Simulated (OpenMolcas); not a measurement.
# N2H (dinitrogen monohydride): a chain of runs

We compute a single-point energy (UHF/STO-3G), then a single-point energy (CASSCF(5,5)/STO-3G), then a single-point energy (CASPT2(5,5)/STO-3G), then the energy (SC-NEVPT2(5,5)/STO-3G), then a single-point energy (MRCI(5,5)/STO-3G) of N2H (dinitrogen monohydride). 

Program for the calculation: OpenMolcas 26.06.

## 1. The system as given

The species is N2H (3 atoms), meant as a doublet with charge 0. As SMILES, `[N]=N`. The N2–H3 distance was set to 1.321 Å, away from the relaxed value.

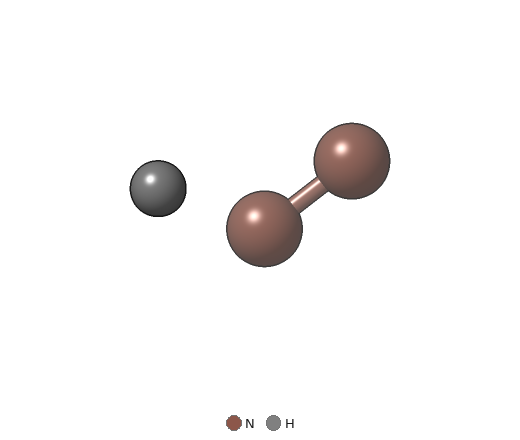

Viewed from a chosen angle; nitrogen brown, hydrogen grey.

## 2. The energy at UHF/STO-3G (run 1)

Contents of input.xyz:

```xyz
3

N      0.753839    -0.867293     0.322674
N     -0.225351    -0.478283    -0.173606
H     -0.441870     0.824430    -0.156080
```

Contents of step1.input:

```
>>> EXPORT MOLCAS_PRINT=2

&GATEWAY
  BASLIB
  $CurrDir
  COORD
  input.xyz
  BASIS
  STO-3G
  GROUP
  NoSym

&SEWARD

&SCF
  UHF
  SPIN
  2
  SCRAMBLE
  0.25
  PRORBITALS
  1 1
```

The basis set STO-3G is read from a file made from the Basis Set Exchange's data (not shown).

Command:

```
export MOLCAS_MEM=1860
pymolcas step1.input > step1.log
```

The program printed:

```text
--- Start Module: gateway ---
[...]
--- Stop Module: gateway /rc=_RC_ALL_IS_WELL_ ---
--- Start Module: seward ---
[...]
      Basis functions           11
--- Stop Module: seward /rc=_RC_ALL_IS_WELL_ ---
--- Start Module: scf ---
[...]
       Convergence after  24 Iterations
[...]
::    Total SCF energy                               -107.9650874213
[...]
      Total spin, S                                     0.6388554636
[...]
      Total electronic charge=   15.000000
      Total            charge=   -0.000000
[...]
      Dipole Moment (debye):
      Origin of the operator (angstrom)=    0.2397   -0.6208    0.0665
                   X= -2.6668E-01               Y=  1.3153E+00               Z= -8.6839E-03           Total=  1.3420E+00
      Quadrupole Moment (debye*angstrom):
[...]
--- Stop Module: scf /rc=_RC_ALL_IS_WELL_ ---
[...]
```

Run time: 1.6 s. Hardware: 1 thread of Arm Neoverse V2, shared host; peak memory 0.37 GiB.

## 3. The energy at CASSCF(5,5)/STO-3G (run 2)

input.xyz is that of step 2.

Contents of step2.inp:

```
&GATEWAY
  BasLib=$CurrDir
  Coord=input.xyz
  Basis=STO-3G
  Group=NoSym

&SEWARD

&RASSCF
  FileOrb=$CurrDir/step1.UnaOrb
  Spin=2
  Nactel=5 0 0
  Inactive=5
  Ras2=5
  OrbListing=Nothing
```

The basis set STO-3G is read from a file made from the Basis Set Exchange's data (not shown).

Command:

```
export MOLCAS_MEM=1860
pymolcas step2.inp > step2.log
```

The program printed:

```text
--- Start Module: gateway ---
[...]
--- Stop Module: gateway /rc=_RC_ALL_IS_WELL_ ---
--- Start Module: seward ---
[...]
      Basis functions           11
--- Stop Module: seward /rc=_RC_ALL_IS_WELL_ ---
--- Start Module: rasscf ---
[...]
      Number of active orbitals                  5
[...]
      Spin quantum number                      0.5
[...]
      Active orbitals                            5
[...]
      Number of CSFs                            75
[...]
      Number of root(s) required                 1
[...]
      Convergence after  9 iterations
[...]
      printout of CI-coefficients larger than  0.05 for root  1
      energy=    -108.048928
      conf/sym  11111     Coeff  Weight
             1  22u00  -0.94832 0.89932
             9  u2d0u  -0.15354 0.02358
            19  u2u0d  -0.08874 0.00787
            30  20u20  -0.18248 0.03330
            36  uduud  -0.07215 0.00521
            41  02u02  -0.10216 0.01044
      Natural orbitals and occupation numbers for root  1
      sym 1:   1.925787   1.905249   1.001826   0.095161   0.071977
      ************************************************************************************************************************
      *                                                    Final results                                                     *
[...]
::    RASSCF root number  1 Total energy:   -108.04892795
[...]
      Total electronic charge=   15.000000
      Total            charge=   -0.000000
[...]
      Dipole Moment (debye):
      Origin of the operator (angstrom)=    0.2397   -0.6208    0.0665
                   X= -2.4463E-01               Y=  1.1037E+00               Z= -1.8711E-02           Total=  1.1307E+00
      Quadrupole Moment (debye*angstrom):
[...]
--- Stop Module: rasscf /rc=_RC_ALL_IS_WELL_ ---
[...]
```

Wall time 1.4 s (1 thread of Arm Neoverse V2, shared host); peak memory 0.37 GiB.

## 4. A single-point energy at CASPT2(5,5)/STO-3G (run 3)

input.xyz is that of step 3.

Contents of step3.inp:

```
&GATEWAY
BasLib = $CurrDir
Coord = input.xyz
Basis = STO-3G
Group = NoSym
&SEWARD
&RASSCF
FileOrb = $CurrDir/step2.RasOrb
Spin = 2
Nactel = 5 0 0
Inactive = 5
Ras2 = 5
OrbListing = Nothing
&CASPT2
Imaginary = 0.1
Frozen = 2
```

The basis set STO-3G is read from a file made from the Basis Set Exchange's data (not shown).

Command:

```
export MOLCAS_MEM=1860
pymolcas step3.inp > step3.log
```

The program printed:

```text
--- Start Module: gateway ---

                                              &GATEWAY

                       available to each process: 1.9 GB of memory, 1 thread

 Basis Set     1 Label: N.STO-3G
 Basis set is read from library:.
 basistype.tbl is not found

 Basis Set     2 Label: H.STO-3G
 Basis set is read from library:.
 basistype.tbl is not found

++    Symmetry information:
      ---------------------

                    Character Table for C1

                             E
                    a        1  x, y, xy, Rz, z, xz, Ry, yz, Rx, I
--

++    Basis set information:
      ----------------------

      Basis set label: N.STO-3G.........

[... 109 lines left out ...]
      Nuclear repulsion energy =   26.81063294
[... 84 lines left out ...]
      Note: transformation to natural orbitals
[... 4 lines left out ...]
      conf/sym  11111     Coeff  Weight
[... 14 lines left out ...]
++    Final optimization conditions:
[... 16 lines left out ...]
::    RASSCF root number  1 Total energy:   -108.04892795
[... 57 lines left out ...]
      Natural orbitals for root   1 are written to the RASORB.1 file
[... 53 lines left out ...]
      Imaginary shift                            0.10
[... 11 lines left out ...]
++ CASPT2 computation for group   1

********************************************************************************
 Multi-State initialization phase begins for group   1
--------------------------------------------------------------------------------
********************************************************************************
 Compute H0 matrices for state    1
--------------------------------------------------------------------------------
--------------------------------------------------------------------------------
 H0 matrices have been computed.

********************************************************************************
  CASPT2 EQUATION SOLUTION
--------------------------------------------------------------------------------
 Invalid disk address                    -8
 I/O error in DaFile_checkarg
 Unit =                    45

--- Stop Module: caspt2 /rc=-6 ---

.########################.
.# Non-zero return code #.
.########################.

    Timing: Wall=1.25 User=0.99 System=0.26
```

It took 1.4 s on 1 thread of Arm Neoverse V2, shared host; peak memory 0.37 GiB.

The run ended with an error.

## 5. The energy at SC-NEVPT2(5,5)/STO-3G (run 4)

input.xyz is that of step 4.

Contents of step4.input:

```
* HN2 NEVPT2

&GATEWAY
 BasLib
 $CurrDir
 Coord
 input.xyz
 Basis
 STO-3G
 Group
 NoSym

&SEWARD

&RASSCF
 FileOrb
 $CurrDir/step2.RasOrb
 Spin
 2
 Nactel
 5 0 0
 Inactive
 5
 Ras2
 5
 OrbListing
 Nothing

&CASPT2
 SC-NEVPT2
 Frozen
 2
```

The basis set STO-3G is read from a file made from the Basis Set Exchange's data (not shown).

Command:

```
export MOLCAS_MEM=1860
pymolcas step4.input > step4.log
```

The program printed:

```text
--- Start Module: gateway ---
[...]
--- Stop Module: gateway /rc=_RC_ALL_IS_WELL_ ---
[...]
      Basis functions           11
[...]
--- Start Module: rasscf ---
[...]
      Number of active orbitals                  5
[...]
      Spin quantum number                      0.5
[...]
      Active orbitals                            5
[...]
      Number of CSFs                            75
[...]
      Number of root(s) required                 1
[...]
      Convergence after  4 iterations
[...]
      printout of CI-coefficients larger than  0.05 for root  1
      energy=    -108.048928
      conf/sym  11111     Coeff  Weight
             1  22u00  -0.94832 0.89932
             9  u2d0u  -0.15354 0.02358
            19  u2u0d  -0.08874 0.00787
            30  20u20  -0.18248 0.03330
            36  uduud  -0.07215 0.00521
            41  02u02  -0.10216 0.01044
      Natural orbitals and occupation numbers for root  1
      sym 1:   1.925786   1.905249   1.001826   0.095161   0.071978
      ************************************************************************************************************************
      *                                                    Final results                                                     *
[...]
::    RASSCF root number  1 Total energy:   -108.04892795
[...]
      Total electronic charge=   15.000000
      Total            charge=   -0.000000
[...]
      Dipole Moment (debye):
      Origin of the operator (angstrom)=    0.2397   -0.6208    0.0665
                   X= -2.4463E-01               Y=  1.1037E+00               Z= -1.8711E-02           Total=  1.1306E+00
      Quadrupole Moment (debye*angstrom):
[...]
--- Stop Module: rasscf /rc=_RC_ALL_IS_WELL_ ---
--- Start Module: caspt2 ---
[...]
 ###    WARNING: User changed nr of frozen orbitals.                         ###
 ###############################################################################
[...]
      E2 (Variational):          -0.0494751171
[...]
      E2 (Variational):          -0.0490456256
      Total energy:            -108.0979735725
[...]
      Reference weight:           0.98080
[...]
::    SC-NEVPT2 Root  1     Total energy:   -108.09797357
[...]
--- Stop Module: caspt2 /rc=_RC_ALL_IS_WELL_ ---
[...]
```

Run time: 1.5 s. Hardware: 1 thread of Arm Neoverse V2, shared host; peak memory 0.37 GiB.

## 6. The energy at MRCI(5,5)/STO-3G (run 5)

input.xyz is that of step 5.

Contents of step5.input:

```
&gateway
baslib = $CurrDir
coord = input.xyz
basis = STO-3G
group = NoSym
&seward
&rasscf
fileorb = $CurrDir/step2.RasOrb
spin = 2
nactel = 5 0 0
inactive = 5
ras2 = 5
orblisting = Nothing
&motra
lumorb
frozen = 2
&guga
electrons = 11
spin = 2
inactive = 3
active = 5
ciall = 1
&mrci
sdci
```

The basis set STO-3G is read from a file made from the Basis Set Exchange's data (not shown).

Command:

```
export MOLCAS_MEM=1860
pymolcas step5.input > step5.log
```

The program printed:

```text
--- Start Module: gateway ---
[...]
--- Stop Module: gateway /rc=_RC_ALL_IS_WELL_ ---
[...]
      Basis functions           11
[...]
      Number of active orbitals                  5
[...]
      Spin quantum number                      0.5
[...]
      Active orbitals                            5
[...]
      Number of CSFs                            75
[...]
      Number of root(s) required                 1
[...]
      Convergence after  4 iterations
[...]
      printout of CI-coefficients larger than  0.05 for root  1
      energy=    -108.048928
      conf/sym  11111     Coeff  Weight
             1  22u00  -0.94832 0.89932
             9  u2d0u  -0.15354 0.02358
            19  u2u0d  -0.08874 0.00787
            30  20u20  -0.18248 0.03330
            36  uduud  -0.07215 0.00521
            41  02u02  -0.10216 0.01044
      Natural orbitals and occupation numbers for root  1
      sym 1:   1.925786   1.905249   1.001826   0.095161   0.071978
      ************************************************************************************************************************
      *                                                    Final results                                                     *
[...]
::    RASSCF root number  1 Total energy:   -108.04892795
[...]
      Dipole Moment (debye):
      Origin of the operator (angstrom)=    0.2397   -0.6208    0.0665
                   X= -2.4463E-01               Y=  1.1037E+00               Z= -1.8711E-02           Total=  1.1306E+00
      Quadrupole Moment (debye*angstrom):
[...]
      *** WARNING: Default frozen orbitals is overwritten by user input.
      *** Default values:   2
[...]
--- Start Module: guga ---
[...]
--- Stop Module: guga /rc=_RC_ALL_IS_WELL_ ---
--- Start Module: mrci ---
[...]
       (But an ACPF correction will be computed)
       USE THE DEFAULT ACPF G-VALUE GFAC=  0.18181818181818182
[...]
                      CI ENERGY:  -108.11342634
[...]
                ACPF CORRECTION:    -0.00245441
[...]
      Total electronic charge=   15.000000
      Total            charge=   -0.000000
[...]
     ACPF CORRECTION:     -0.00245441
[...]
  CI State   1     Total energy:   -108.11342634     QDav:     -0.00302542     QACPF:     -0.00245441
[...]
--- Stop Module: mrci /rc=_RC_ALL_IS_WELL_ ---
[...]
```

Run time: 2.5 s. Hardware: 1 thread of Arm Neoverse V2, shared host; peak memory 0.37 GiB.

## 7. Summary of results

| quantity | value |
| --- | --- |
| run 1, UHF/STO-3G: total energy | -107.96509 Eh |
| run 1, UHF/STO-3G: dipole moment | 1.34 D |
| run 1, UHF/STO-3G: HOMO energy (highest over α and β) | -8.60 eV |
| run 1, UHF/STO-3G: LUMO energy (lowest over α and β) | 6.88 eV |
| run 1, UHF/STO-3G: ⟨S²⟩ | 1.047 |
| run 2, CASSCF(5,5)/STO-3G: total energy | -108.04893 Eh |
| run 2, CASSCF(5,5)/STO-3G: dipole moment (CASSCF density) | 1.13 D |
| run 4, SC-NEVPT2(5,5)/STO-3G: total energy | -108.09797 Eh |
| run 4, SC-NEVPT2(5,5)/STO-3G: dipole moment (CASSCF density) | 1.13 D |
| run 5, MRCI(5,5)/STO-3G: total energy | -108.11343 Eh |
| run 5, MRCI(5,5)/STO-3G: dipole moment (CASSCF density) | 1.13 D |
| run 3, CASPT2(5,5)/STO-3G | no result (crashed) |

What this shows: ⟨S²⟩ (run 1, UHF/STO-3G) is 1.05 where a pure doublet has 0.75: the reference is spin-contaminated. Mulliken charges (run 1, UHF/STO-3G) run from -0.09 on N2 to +0.11 on H3; they depend strongly on the basis. Mulliken charges (run 2, CASSCF(5,5)/STO-3G) run from -0.07 on N2 to +0.09 on H3; they depend strongly on the basis. Mulliken charges (run 4, SC-NEVPT2(5,5)/STO-3G) of the CASSCF density run from -0.07 on N2 to +0.09 on H3; they depend strongly on the basis. 1 of the 5 runs did not end normally.
